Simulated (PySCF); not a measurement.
# Run report: C2H2F2, frequency calculation

The run: frequency calculation of C2H2F2. Method and program: PBE0/pcSseg-1 displacements along normal modes, gas phase (PySCF 2.14.0).

The input sets isotopic masses.

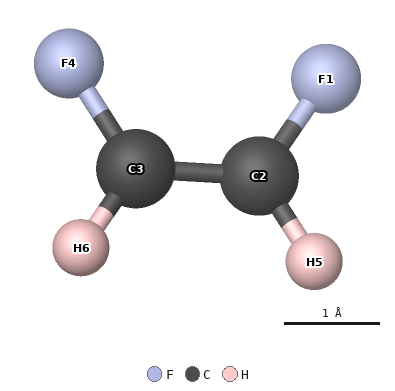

*The structure (ball-and-stick view, seen at a tilt; atoms are numbered from 1 in the order of the input).*

**Input file**
```
{"job": {"xc": "PBE0", "basis": "pcSseg-1", "grid": 2, "temperatures": [298.15, 700], "kind": "vib", "mass_numbers": [19, 13, 12, 19, 1, 1]}, "charge": 0, "multiplicity": 1}
F      1.401111     1.013412    -0.167518
C      0.661415    -0.081295     0.004604
C     -0.660180    -0.054671    -0.000721
F     -1.353633     1.069000    -0.178844
H      1.230481    -0.994399     0.149019
H     -1.266705    -0.944086     0.138980
```

The first line tells a small driver script what to run in PySCF; the rest is the geometry in Å.

Run as:
```bash
OMP_NUM_THREADS=1 python <driver script> task.json out
```

**Output**
```
mode    cm-1    km/mol   phi_rrr   E(+)/cm-1  E(-)/cm-1
  1    232.17     2.40      23.4      42.89      41.20
  2    510.73     0.02      -0.3      91.99      92.12
  3    776.50    29.85       3.0     139.90     139.67
  4    786.00    44.55       0.6     143.97     145.03
  5    872.03     0.07      -0.0     159.24     159.40
  6   1038.21    63.87    -143.9     181.85     192.22
  7   1159.28   129.90      -5.8     208.90     209.00
  8   1288.29    44.70      87.7     235.45     229.16
  9   1390.79    35.88       0.7     250.73     251.01
 10   1766.60    52.87    -321.2     306.92     330.03
 11   3229.15     4.62     905.2     616.93     551.80
 12   3253.50     4.95    1464.6     641.37     536.15
```

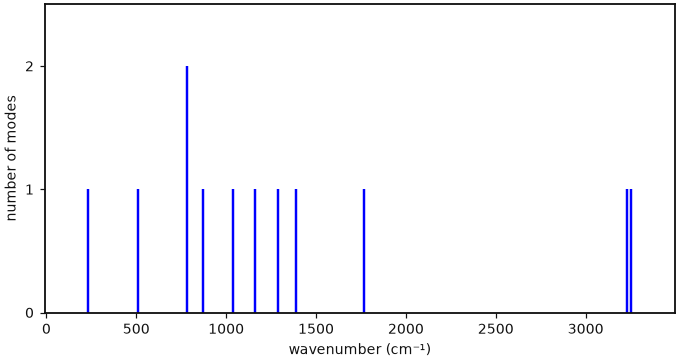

*Harmonic vibrational wavenumbers from the force constants; neighbouring modes closer than 14 cm⁻¹ are counted in one stick.*

12 modes from 232 to 3254 cm⁻¹, none imaginary.

**Results in brief**

| quantity | value |
| --- | --- |
| outcome | converged |
| wavenumbers, lowest and highest | 232 and 3254 cm⁻¹ |
| hardware | 1 CPU thread, shared host |
| wall time | 91 s |
| peak memory | 0.43 GiB |

Hardware: one thread of Intel Xeon Platinum 8488C. The machine was shared with other jobs.
